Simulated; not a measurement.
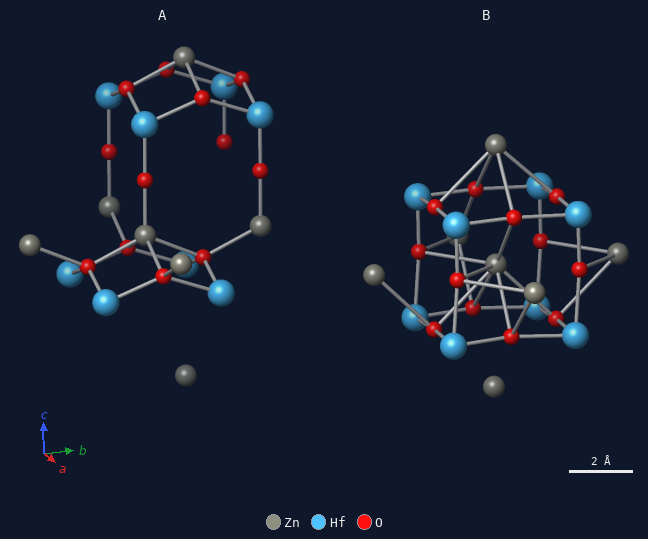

Two geometries of crystalline HfZnO$_{3}$ (built on the cubic perovskite type), drawn at one scale. One is the start of a relaxation, the other its converged end. Style: ball-and-stick. Shown: the atoms within 4.2 Å of the atom that moves most (axes of the cell of the calculation, reduced to other axes), slightly off an axis. Lengths and directions refer to the drawn axes.

The calculation used an electronic-structure code, DFT, PBEsol, plane waves, PAW. Settings: plane-wave cutoff 420 eV; k-point mesh 2 × 4 × 4; occupations fermi dirac; smearing width 0.05 eV; no spin polarisation; cell and atoms relaxed; force threshold 0.01 eV/Å; at most 120 steps.

### Which geometry has the lower energy?

Structure A is the relaxed one. Case: shaken. After 40 accepted moves (48 points after the start) the energy has fallen by 6.142 eV per cell of the calculation. The largest force component goes from 4.1 to 0.0031 eV/Å. Pressure: 1.14 GPa at the start and 0.00 GPa at the end. The line search rejected the trial steps at points 13, 26, 29, 41 of the run. At 4 points the geometry stayed and the basis and grid were re-selected for the new cell (energy shift of 0.401 eV per cell of the calculation at most each time). The atom that moves furthest relative to the cell is a Zn atom (1.87 Å along [2 −2 −1]). By element the largest moves are Zn 1.87 Å, O 1.46 Å, Hf 1.34 Å. The drawn cell changes as follows: a 4.058 → 3.888 Å (−4.2 %), b 4.100 → 3.889 Å (−5.1 %), c 8.061 → 10.575 Å (+31.2 %), α 89.0° → 90.0°, β 88.6° → 90.0°, γ 88.9° → 90.0°; the volume changes by +19.3 %. Near-neighbour distances that change, for instance: Hf–O 2.151 → 4.400 Å, O–Zn 2.885 → 4.815 Å, O–Zn 2.851 → 4.299 Å, O–Zn 2.757 → 1.839 Å. Bonds break: Hf–O (2.15 → 4.40 Å). Bond angles that change, for instance: Hf–O–Hf 175.5° → 139.7°, O–Hf–O 175.5° → 139.7°, O–Hf–O 171.5° → 139.7°. The space group (tolerance 0.01 Å) goes from P1 (No. 1) to I4mm (No. 107).

Time and hardware: the PBEsol relaxation behind this (10 atoms in its input) took 9.4 min (wall time) on 2 threads of Arm Neoverse V1, with a peak memory of 0.48 GiB. The command was `dft run input.yaml --threads 2 --pin off --max-ram 2211MiB --backend cpu --events-out ev --progress --plain --runs-dir out`. The host was shared, so the time is rough. The program was a development build.
